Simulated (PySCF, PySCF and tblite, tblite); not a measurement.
# C5H8F2: a scan of ring puckering, part 4 of 4

PySCF and tblite. Atoms count from 0. Earlier steps stand in the parts before.

### 20 Couplings, coordinate held at 7.9: B3LYP/pcJ-1+6-31G*

What the job is given:

```
{"job": {"kind": "j", "xc": "B3LYP", "basis": {"default": "6-31G*", "H": "pcJ-1", "F": "pcJ-1"}, "nuclei": ["H", "F"], "every": 2, "pop": false}, "charge": 0, "multiplicity": 1}
F     -2.179552    -1.522854     0.311456
C     -1.664386    -0.327575    -0.075259
F     -2.595858     0.604119     0.252990
C     -0.349484    -0.050699     0.625277
C      0.805135    -0.941649     0.133638
C      1.422462     0.265976    -0.589614
C      0.385964     1.185229     0.076496
H     -1.582811    -0.341449    -1.173203
H     -0.530916    -0.057139     1.700921
H      0.505075    -1.773913    -0.499755
H      1.419136    -1.323283     0.945095
H      1.329966     0.218684    -1.671938
H      2.458435     0.477258    -0.337216
H     -0.201348     1.808266    -0.595307
H      0.801391     1.811418     0.861558
```

What it wrote:

```text
coarse grid: 12568 points
cycle   1  E = -394.9411031408  dE =  8.494e-01  |g| = 7.518e-01  |ddm| = 3.173e+00
cycle   2  E = -394.8485145478  dE =  9.259e-02  |g| = 1.097e+00  |ddm| = 1.082e+00
cycle   3  E = -395.0410711570  dE = -1.926e-01  |g| = 6.310e-02  |ddm| = 6.274e-01
cycle   4  E = -395.0416230891  dE = -5.519e-04  |g| = 3.866e-02  |ddm| = 8.181e-02
cycle   5  E = -395.0419619379  dE = -3.388e-04  |g| = 6.069e-03  |ddm| = 3.865e-02
cycle   6  E = -395.0419697825  dE = -7.845e-06  |g| = 1.459e-03  |ddm| = 6.452e-03
final grid: 122224 points
cycle   7  E = -395.0223842466  dE = -1.072e-04  |g| = 8.558e-03  |ddm| = 2.915e-02
cycle   8  E = -395.0223698037  dE =  1.444e-05  |g| = 1.210e-02  |ddm| = 1.577e-02
cycle   9  E = -395.0223997618  dE = -2.996e-05  |g| = 7.391e-04  |ddm| = 9.505e-03
cycle  10  E = -395.0223998292  dE = -6.744e-08  |g| = 3.720e-04  |ddm| = 7.503e-04
cycle  11  E = -395.0223998551  dE = -2.582e-08  |g| = 5.723e-05  |ddm| = 2.785e-04
cycle  12  E = -395.0223998558  dE = -7.083e-10  |g| = 1.293e-05  |ddm| = 6.395e-05
converged SCF energy = -395.0223998558

Indirect spin-spin couplings (Hz)
  i      j    bonds     total        FC       PSO       DSO        SD
  0 F    2 F    2    262.109    51.650   122.710    -0.546    88.295
  0 F    7 H    2     63.209    66.491     1.039    -0.758    -3.562
  0 F    8 H    3     12.348    12.171     0.390     0.121    -0.334
  0 F    9 H    4      1.575     0.219     0.753     0.845    -0.242
  0 F   11 H    5      0.849     0.793     0.843    -0.679    -0.108
  0 F   12 H    5     -0.295    -0.089     1.026    -1.195    -0.037
  0 F   13 H    4     -2.621    -1.659     0.281    -1.211    -0.032
  0 F   14 H    4      2.510     2.938     0.801    -1.351     0.122
  2 F    7 H    2     63.188    66.474     1.035    -0.757    -3.564
  2 F    8 H    3     12.321    12.148     0.388     0.120    -0.335
  2 F    9 H    4     -2.610    -1.651     0.282    -1.210    -0.031
  2 F   10 H    4      2.511     2.939     0.801    -1.351     0.123
  2 F   11 H    5      0.851     0.793     0.844    -0.677    -0.109
  2 F   12 H    5     -0.297    -0.091     1.026    -1.195    -0.037
  2 F   13 H    4      1.588     0.230     0.749     0.852    -0.243
  7 H    8 H    3      8.282     9.229     1.742    -2.689         -
  7 H    9 H    4      0.170    -0.245    -1.068     1.482         -
  7 H   10 H    4     -0.824    -0.341     1.041    -1.524         -
  7 H   11 H    5      0.401     0.039    -1.041     1.403         -
  7 H   12 H    5     -0.409    -0.027     0.759    -1.142         -
  7 H   13 H    4      0.167    -0.247    -1.067     1.481         -
  7 H   14 H    4     -0.827    -0.343     1.042    -1.525         -
  8 H    9 H    3      3.216     3.802     1.223    -1.809         -
  8 H   10 H    3     10.780    10.594    -0.224     0.411         -
  8 H   11 H    4     -1.880    -1.130     1.475    -2.225         -
  8 H   12 H    4      1.045     1.499     0.884    -1.338         -
  8 H   13 H    3      3.202     3.787     1.221    -1.806         -
  8 H   14 H    3     10.785    10.596    -0.227     0.415         -
  9 H   10 H    2    -14.216   -13.830     1.790    -2.176         -
  9 H   11 H    3     11.741    11.610    -0.071     0.202         -
  9 H   12 H    3      3.938     4.590     1.348    -1.999         -
  9 H   13 H    4      1.907     2.397     0.945    -1.435         -
  9 H   14 H    4     -1.926    -1.168     1.503    -2.262         -
 10 H   11 H    3      8.468     9.255     1.626    -2.412         -
 10 H   12 H    3     11.827    11.720     0.020     0.086         -
 10 H   13 H    4     -1.923    -1.165     1.503    -2.261         -
 10 H   14 H    4     -0.261    -0.030     0.364    -0.595         -
 11 H   12 H    2    -13.529   -13.096     1.973    -2.406         -
 11 H   13 H    3     11.721    11.590    -0.070     0.200         -
 11 H   14 H    3      8.473     9.260     1.626    -2.413         -
 12 H   13 H    3      3.926     4.577     1.346    -1.998         -
 12 H   14 H    3     11.829    11.721     0.018     0.089         -
 13 H   14 H    2    -14.179   -13.792     1.790    -2.177         -
```

Run time: 25 s. Hardware: 1 thread of Arm Neoverse V2, shared host; peak memory 0.92 GiB.

Key values: HOMO -8.53 eV, LUMO 1.12 eV; dipole 2.50 D.

### 21 Couplings, coordinate held at 33.9: B3LYP/pcJ-1+6-31G*

What the job is given:

```
{"job": {"kind": "j", "xc": "B3LYP", "basis": {"default": "6-31G*", "H": "pcJ-1", "F": "pcJ-1"}, "nuclei": ["H", "F"], "every": 2, "pop": false}, "charge": 0, "multiplicity": 1}
F     -2.142914    -1.530349     0.012002
C     -1.587426    -0.323494    -0.273194
F     -2.555966     0.597547    -0.031529
C     -0.399124    -0.075251     0.624324
C      0.878930    -0.866063     0.315771
C      1.172239     0.215426    -0.730994
C      0.495191     1.170915     0.254165
H     -1.386623    -0.307415    -1.352872
H     -0.766088    -0.115542     1.654848
H      0.757859    -1.895011    -0.027040
H      1.574086    -0.834877     1.146295
H      0.621046     0.083321    -1.652763
H      2.219853     0.408312    -0.967499
H     -0.015733     2.048764    -0.140202
H      1.134883     1.445015     1.083105
```

What it wrote:

```text
coarse grid: 12568 points
cycle   1  E = -394.9293512490  dE =  8.849e-01  |g| = 7.489e-01  |ddm| = 3.145e+00
cycle   2  E = -394.8353817518  dE =  9.397e-02  |g| = 1.100e+00  |ddm| = 1.074e+00
cycle   3  E = -395.0281816627  dE = -1.928e-01  |g| = 6.259e-02  |ddm| = 6.250e-01
cycle   4  E = -395.0286953277  dE = -5.137e-04  |g| = 4.023e-02  |ddm| = 8.311e-02
cycle   5  E = -395.0290636274  dE = -3.683e-04  |g| = 5.691e-03  |ddm| = 4.027e-02
cycle   6  E = -395.0290705304  dE = -6.903e-06  |g| = 1.294e-03  |ddm| = 6.436e-03
final grid: 122224 points
cycle   7  E = -395.0097010297  dE = -1.057e-04  |g| = 8.673e-03  |ddm| = 2.384e-02
cycle   8  E = -395.0096856131  dE =  1.542e-05  |g| = 1.244e-02  |ddm| = 1.595e-02
cycle   9  E = -395.0097166926  dE = -3.108e-05  |g| = 7.364e-04  |ddm| = 9.687e-03
cycle  10  E = -395.0097167602  dE = -6.760e-08  |g| = 3.741e-04  |ddm| = 7.333e-04
cycle  11  E = -395.0097167867  dE = -2.644e-08  |g| = 5.946e-05  |ddm| = 2.938e-04
cycle  12  E = -395.0097167874  dE = -7.642e-10  |g| = 1.573e-05  |ddm| = 6.516e-05
converged SCF energy = -395.0097167874

Indirect spin-spin couplings (Hz)
  i      j    bonds     total        FC       PSO       DSO        SD
  0 F    2 F    2    278.830    55.106   132.497    -0.535    91.762
  0 F    7 H    2     63.335    66.909     0.743    -0.708    -3.610
  0 F    8 H    3     13.868    13.826     0.264     0.193    -0.416
  0 F    9 H    4      1.106     0.077     0.401     0.767    -0.139
  0 F   10 H    4      0.348     0.602     0.831    -0.954    -0.131
  0 F   11 H    5      1.271     1.057     0.698    -0.273    -0.211
  0 F   12 H    5     -0.536    -0.312     1.077    -1.225    -0.075
  0 F   13 H    4     -3.106    -2.125     0.379    -1.267    -0.093
  0 F   14 H    4      1.806     2.000     0.976    -1.354     0.184
  2 F    7 H    2     63.044    66.611     0.753    -0.713    -3.607
  2 F    8 H    3     13.180    13.243     0.161     0.221    -0.445
  2 F    9 H    4     -2.957    -1.975     0.372    -1.286    -0.068
  2 F   10 H    4      1.990     2.215     0.978    -1.364     0.162
  2 F   11 H    5      1.261     1.057     0.688    -0.270    -0.214
  2 F   12 H    5     -0.518    -0.294     1.075    -1.229    -0.070
  2 F   13 H    4      1.144     0.145     0.364     0.780    -0.145
  2 F   14 H    4      0.506     0.764     0.792    -0.924    -0.126
  7 H    8 H    3      8.636     9.594     1.739    -2.697         -
  7 H   10 H    4     -1.066    -0.535     1.140    -1.671         -
  7 H   11 H    5      0.721    -0.346    -2.795     3.861         -
  7 H   12 H    5     -0.459    -0.192     0.539    -0.807         -
  7 H   14 H    4     -0.992    -0.468     1.121    -1.645         -
  8 H    9 H    3     -0.087     0.344     0.861    -1.292         -
  8 H   10 H    3      7.046     6.970    -0.057     0.133         -
  8 H   11 H    4     -1.090    -0.366     1.416    -2.140         -
  8 H   12 H    4      6.310     6.941     1.420    -2.051         -
  8 H   13 H    3     -0.067     0.343     0.825    -1.235         -
  8 H   14 H    3      6.094     6.010    -0.070     0.154         -
  9 H   10 H    2    -10.604   -10.177     1.843    -2.271         -
  9 H   11 H    3      6.071     6.113     0.142    -0.184         -
  9 H   12 H    3     -0.157     0.328     0.990    -1.475         -
  9 H   13 H    4      9.524    10.192     1.513    -2.181         -
  9 H   14 H    4     -0.312     0.370     1.406    -2.087         -
 10 H   11 H    3     11.778    12.706     1.860    -2.789         -
 10 H   12 H    3      6.561     6.617     0.252    -0.308         -
 10 H   14 H    4      0.591     0.119    -1.022     1.494         -
 11 H   12 H    2    -10.758   -10.379     1.881    -2.260         -
 11 H   13 H    3      6.136     6.173     0.140    -0.177         -
 11 H   14 H    3     11.874    12.806     1.861    -2.794         -
 12 H   13 H    3     -0.204     0.299     1.021    -1.525         -
 12 H   14 H    3      6.498     6.561     0.276    -0.339         -
 13 H   14 H    2     -9.681    -9.207     1.889    -2.363         -
```

Run time: 26 s. Hardware: 1 thread of Arm Neoverse V2, shared host; peak memory 0.92 GiB.

In short: HOMO -8.55 eV, LUMO 1.16 eV; dipole 2.50 D.

### 22 The scan in numbers

What the job is given:

```
{"job": {"smiles": "FC(F)C1CCC1", "charge": 0, "mult": 1, "motion": "ring puckering", "what": "4-membered ring", "atoms": [3, 4, 5, 6], "ring": [3, 4, 5, 6], "study": "scan", "drives": [{"terms": [["t", [3, 4, 5, 6], 1]], "values": [-40, -32, -24, -16, -8, 0, 8, 16, 24, 32, 40]}], "seed": 602, "jobs": [{"kind": "nmr", "xc": "PBE0", "basis": "pcSseg-1", "every": 1}, {"kind": "j", "xc": "B3LYP", "basis": {"default": "6-31G*", "H": "pcJ-1", "F": "pcJ-1"}, "nuclei": ["H", "F"], "every": 2}], "xc": "PBE0", "basis": "pcSseg-1", "kind": "scan"}, "charge": 0, "multiplicity": 1}
F     -2.182609    -1.522898     0.315169
C     -1.666910    -0.327794    -0.071097
F     -2.597804     0.604629     0.256636
C     -0.350560    -0.051911     0.627614
C      0.799982    -0.944980     0.129684
C      1.425389     0.264936    -0.583236
C      0.383208     1.183357     0.075289
H     -1.583797    -0.341918    -1.169093
H     -0.527005    -0.059255     1.704093
H      0.494429    -1.769073    -0.511698
H      1.410516    -1.339536     0.937662
H      1.343349     0.221060    -1.666828
H      2.459156     0.474235    -0.320255
H     -0.203721     1.799145    -0.603084
H      0.791964     1.817991     0.857234
```

What it wrote:

```text
coordinate    xTB      DFT (kcal/mol)
   -34.70    7.611    5.629
   -29.00    3.586    1.872
   -22.70    1.299    0.179
   -15.60    0.327    0.000
    -8.00    0.089    0.527
     0.00    0.043    0.837
     7.90    0.000    0.620
    15.50    0.286    0.340
    22.30    1.552    0.922
    28.40    4.360    3.225
    33.90    9.031    7.656
```

Shieldings (ppm) of atoms that vary much, hydrogens weighed ten times:

| coordinate (°) | DFT energy (kcal/mol) | C6 | C3 | C4 | C5 | H7 |
| --- | --- | --- | --- | --- | --- | --- |
| -34.7 | 5.63 | 155.5 | 139.6 | 158.0 | 162.5 | 25.80 |
| -29.0 | 1.87 | 158.5 | 142.4 | 159.6 | 164.2 | 25.81 |
| -22.7 | 0.18 | 161.2 | 145.2 | 161.6 | 166.4 | 25.81 |
| -15.6 | 0.00 | 163.6 | 147.5 | 163.7 | 168.5 | 25.80 |
| -8.0 | 0.53 | 165.3 | 149.1 | 165.3 | 170.0 | 25.76 |
| 0.0 | 0.84 | 166.0 | 149.4 | 166.0 | 170.2 | 25.70 |
| 7.9 | 0.62 | 165.5 | 148.3 | 165.6 | 169.3 | 25.59 |
| 15.5 | 0.34 | 163.9 | 146.5 | 164.0 | 167.3 | 25.46 |
| 22.3 | 0.92 | 161.6 | 144.6 | 162.0 | 165.1 | 25.35 |
| 28.4 | 3.23 | 158.9 | 143.1 | 160.2 | 163.5 | 25.24 |
| 33.9 | 7.66 | 155.8 | 141.9 | 158.6 | 162.6 | 25.19 |

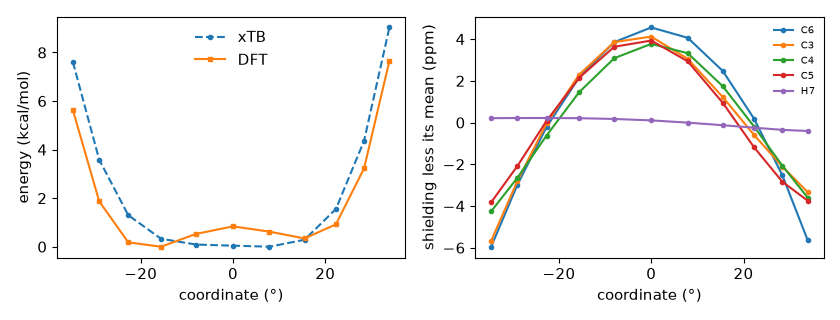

Energy and shieldings along the coordinate.

Couplings (Hz) that vary most:

| coordinate (°) | F0–F2 | H11–H14 | H10–H11 | H12–H13 | H9–H12 | H8–H9 |
| --- | --- | --- | --- | --- | --- | --- |
| -34.7 | 277.9 | -0.4 | -0.3 | 11.3 | 11.1 | 10.1 |
| -22.7 | 275.7 | 0.6 | 0.6 | 11.0 | 11.0 | 9.8 |
| -8.0 | 268.7 | 3.8 | 3.8 | 8.4 | 8.4 | 7.3 |
| 7.9 | 262.1 | 8.5 | 8.5 | 3.9 | 3.9 | 3.2 |
| 22.3 | 266.0 | 11.2 | 11.2 | 0.9 | 0.9 | 0.7 |
| 33.9 | 278.8 | 11.9 | 11.8 | -0.2 | -0.2 | -0.1 |

### 23 Summary of results

This closing draws on all 4 parts.

| quantity | value |
| --- | --- |
| energy range along the scan | DFT 7.66, xTB 9.03 kcal/mol |
| range of σ(C6) | 155.5 to 166.0 ppm |

The coupling F0–F2 swings from 262.1 to 278.8 Hz along the coordinate. The DFT energy changes by 7.66 kcal/mol over the points computed, against kT of 0.59 kcal/mol at 298 K.
